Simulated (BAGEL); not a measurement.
# HF/3-21G (density fitting with qzvpp-jkfit) run of C2H2FNO (SMILES N#COCF)

What is the vertical ionisation energy of C2H2FNO at HF/3-21G (density fitting with qzvpp-jkfit)? 

The results are computed with BAGEL 1.2.2.

1 further run of the same task is left out (set aside as unsound or not needed).

## Step 1: The structure to begin with

C2H2FNO: 7 atoms, total charge 0, spin state singlet. SMILES: `N#COCF`. The coordinates come from a PBE0-D4/def2-TZVP relaxation. This is a higher conformer, about 8 kJ/mol above the lowest found by a separate search.

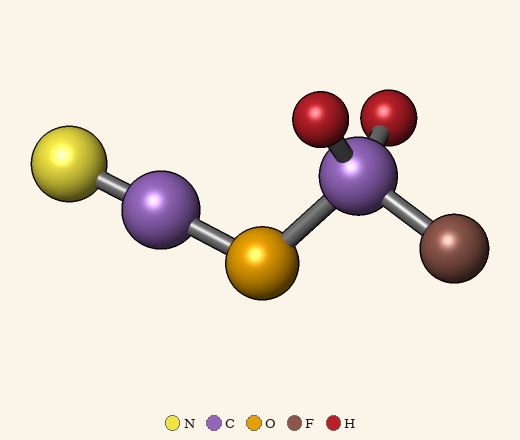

The structure, seen from a chosen angle (nitrogen yellow, carbon purple, oxygen amber, fluorine brown, hydrogen red).

## Step 2: The energy at HF/3-21G (density fitting with qzvpp-jkfit)

File job.json:

```json
{ "bagel" : [

{
  "title" : "molecule",
  "basis" : "3-21g",
  "df_basis" : "qzvpp-jkfit",
  "angstrom" : true,
  "geometry" : [
    { "atom" : "N", "xyz" : [    1.845800,   -0.989600,    1.394100 ] },
    { "atom" : "C", "xyz" : [    1.086400,   -0.857300,    0.535600 ] },
    { "atom" : "O", "xyz" : [    0.249300,   -0.730400,   -0.430000 ] },
    { "atom" : "C", "xyz" : [   -0.589600,    0.431400,   -0.337100 ] },
    { "atom" : "F", "xyz" : [   -1.373100,    0.390700,   -1.418800 ] },
    { "atom" : "H", "xyz" : [   -1.195200,    0.361300,    0.569800 ] },
    { "atom" : "H", "xyz" : [    0.037700,    1.326000,   -0.359300 ] }
  ]
},
{
  "title" : "hf"
},
{
  "title" : "print",
  "file" : "orbitals.molden",
  "orbitals" : true
}

]}
```

The run is started by

```
$ BAGEL_NUM_THREADS=1 BAGEL job.json > job.out
```

The log of the run:

```text
* using 1 threads per process

  ===============================================================
  ===============================================================

  *** Geometry ***

  { "atom" : "N", "xyz" : [      3.488056,     -1.870073,      2.634467 ] },
  { "atom" : "C", "xyz" : [      2.052998,     -1.620062,      1.012137 ] },
  { "atom" : "O", "xyz" : [      0.471109,     -1.380256,     -0.812582 ] },
  { "atom" : "C", "xyz" : [     -1.114183,      0.815228,     -0.637027 ] },
  { "atom" : "F", "xyz" : [     -2.594783,      0.738316,     -2.681143 ] },
  { "atom" : "H", "xyz" : [     -2.258601,      0.682758,      1.076766 ] },
  { "atom" : "H", "xyz" : [      0.071243,      2.505777,     -0.678979 ] },

  Number of auxiliary basis functions:      417

  Since a DF basis is specified, we compute 2- and 3-index integrals:
    o Being stored without compression. Storage requirement is 0.008 GB

  Number of basis functions:       49
  Number of electrons      :       38

    * METHOD: MOLECULE                             0.12

  *** RHF ***

  === Nuclear Repulsion ===
   158.0479698843

      * DIIS with orbital gradients will be used.

  === RHF iteration (3-21g) ===
      0       -303.68003728          0.03363953           0.02
      1       -303.76824869          0.02917725           0.02
      2       -303.90229551          0.00361918           0.02
      3       -303.90518544          0.00185382           0.02
      4       -303.90602791          0.00031324           0.02
      5       -303.90608842          0.00010058           0.02
      6       -303.90609315          0.00003954           0.02
      7       -303.90609398          0.00001840           0.02
      8       -303.90609423          0.00001016           0.02
      9       -303.90609431          0.00000493           0.02
     10       -303.90609433          0.00000231           0.02
     11       -303.90609433          0.00000062           0.02
     12       -303.90609433          0.00000017           0.02
     13       -303.90609433          0.00000007           0.02
     14       -303.90609433          0.00000003           0.02
     15       -303.90609433          0.00000001           0.02
     16       -303.90609433          0.00000001           0.02
    * SCF iteration converged.

    * Permanent dipole moment:
           (    0.773883,    -0.970320,     0.010077) a.u.

    * METHOD: HF                                   0.50

    * METHOD: PRINT                                0.01

  ===============================================================
```

Wall time 0.76 s (1 thread of Arm Neoverse V1, shared host); peak memory 0.081 GiB.

## Step 3: The doublet cation at the same level

File input.json:

```json
{ "bagel": [

{
  "title": "molecule",
  "basis": "3-21g",
  "df_basis": "qzvpp-jkfit",
  "angstrom": true,
  "geometry": [
    { "atom": "N", "xyz": [    1.845800,   -0.989600,    1.394100 ] },
    { "atom": "C", "xyz": [    1.086400,   -0.857300,    0.535600 ] },
    { "atom": "O", "xyz": [    0.249300,   -0.730400,   -0.430000 ] },
    { "atom": "C", "xyz": [   -0.589600,    0.431400,   -0.337100 ] },
    { "atom": "F", "xyz": [   -1.373100,    0.390700,   -1.418800 ] },
    { "atom": "H", "xyz": [   -1.195200,    0.361300,    0.569800 ] },
    { "atom": "H", "xyz": [    0.037700,    1.326000,   -0.359300 ] }
  ]
},
{ "title": "uhf", "charge": 1, "nopen": 1 },
{ "title": "print", "file": "orbitals.molden", "orbitals": true }

]}
```

The run is started by

```
$ BAGEL_NUM_THREADS=1 BAGEL input.json > input.out
```

The log of the run:

```text
* using 1 threads per process

  ===============================================================
  ===============================================================

  *** Geometry ***

  { "atom" : "N", "xyz" : [      3.488056,     -1.870073,      2.634467 ] },
  { "atom" : "C", "xyz" : [      2.052998,     -1.620062,      1.012137 ] },
  { "atom" : "O", "xyz" : [      0.471109,     -1.380256,     -0.812582 ] },
  { "atom" : "C", "xyz" : [     -1.114183,      0.815228,     -0.637027 ] },
  { "atom" : "F", "xyz" : [     -2.594783,      0.738316,     -2.681143 ] },
  { "atom" : "H", "xyz" : [     -2.258601,      0.682758,      1.076766 ] },
  { "atom" : "H", "xyz" : [      0.071243,      2.505777,     -0.678979 ] },

  Number of auxiliary basis functions:      417

  Since a DF basis is specified, we compute 2- and 3-index integrals:
    o Being stored without compression. Storage requirement is 0.008 GB

  Number of basis functions:       49
  Number of electrons      :       38

    * METHOD: MOLECULE                             0.12

  *** Open-shell HF ***

  === Nuclear Repulsion ===
   158.0479698843

      * DIIS with orbital gradients will be used.

  === UHF iteration (3-21g) ===
      0       -303.15482478          0.07157735           0.05
      1       -303.28237115          0.06525306           0.05
      2       -303.31969914          0.06231128           0.04
      3       -303.49072255          0.00661079           0.05
      4       -303.49865254          0.00365362           0.05
      5       -303.50406438          0.00141997           0.05
      6       -303.50545631          0.00068608           0.05
      7       -303.50583990          0.00048457           0.05
      8       -303.50617498          0.00027631           0.05
      9       -303.50643284          0.00019252           0.05
     10       -303.50664550          0.00010295           0.05
     11       -303.50677585          0.00006607           0.05
     12       -303.50683827          0.00006168           0.05
     13       -303.50686812          0.00005629           0.05
     14       -303.50691991          0.00005708           0.05
     15       -303.50697343          0.00003572           0.05
     16       -303.50691301          0.00001946           0.05
     17       -303.50695399          0.00001743           0.05
     18       -303.50695864          0.00001496           0.05
     19       -303.50697498          0.00001244           0.05
     20       -303.50698149          0.00000993           0.05
     21       -303.50698464          0.00000513           0.05
     22       -303.50698450          0.00000445           0.05
     23       -303.50698459          0.00000386           0.05
     24       -303.50698485          0.00000238           0.05
     25       -303.50698488          0.00000104           0.05
     26       -303.50698486          0.00000062           0.05
     27       -303.50698487          0.00000048           0.05
     28       -303.50698488          0.00000042           0.04
     29       -303.50698489          0.00000026           0.04
     30       -303.50698489          0.00000018           0.04
     31       -303.50698489          0.00000014           0.05
     32       -303.50698489          0.00000007           0.05
     33       -303.50698489          0.00000004           0.04
     34       -303.50698489          0.00000002           0.05
     35       -303.50698489          0.00000002           0.05
     36       -303.50698489          0.00000001           0.05
     37       -303.50698489          0.00000001           0.05
    * SCF iteration converged.

    * S^2 (UHF) is 0.9001

    * Permanent dipole moment:
           (   -0.443896,    -0.384744,    -0.990071) a.u.

    * METHOD: UHF                                  1.86

    * METHOD: PRINT                                0.01

  ===============================================================
```

Run time: 2.1 s. Hardware: 1 thread of Arm Neoverse V1, shared host; peak memory 0.081 GiB.

## Step 4: What came out

At HF/3-21G (density fitting with qzvpp-jkfit):

```
                                          quantity          value
                     singlet C2H2FNO: total energy  -303.90609 Eh
                    singlet C2H2FNO: dipole moment         3.15 D
                      singlet C2H2FNO: HOMO energy      -12.28 eV
                      singlet C2H2FNO: LUMO energy        5.85 eV
                    singlet C2H2FNO: HOMO–LUMO gap       18.13 eV
                      doublet cation: total energy  -303.50698 Eh
                              doublet cation: ⟨S²⟩          0.900
vertical ionisation energy (to the doublet cation)      10.860 eV
```

**Reading.** The vertical ionisation energy comes to 10.86 eV (250 kcal/mol). −ε(HOMO) before ionisation, 12.28 eV, is 1.42 eV above this ionisation energy. ⟨S²⟩ (doublet cation) is 0.90 where a pure doublet has 0.75: the reference is spin-contaminated.
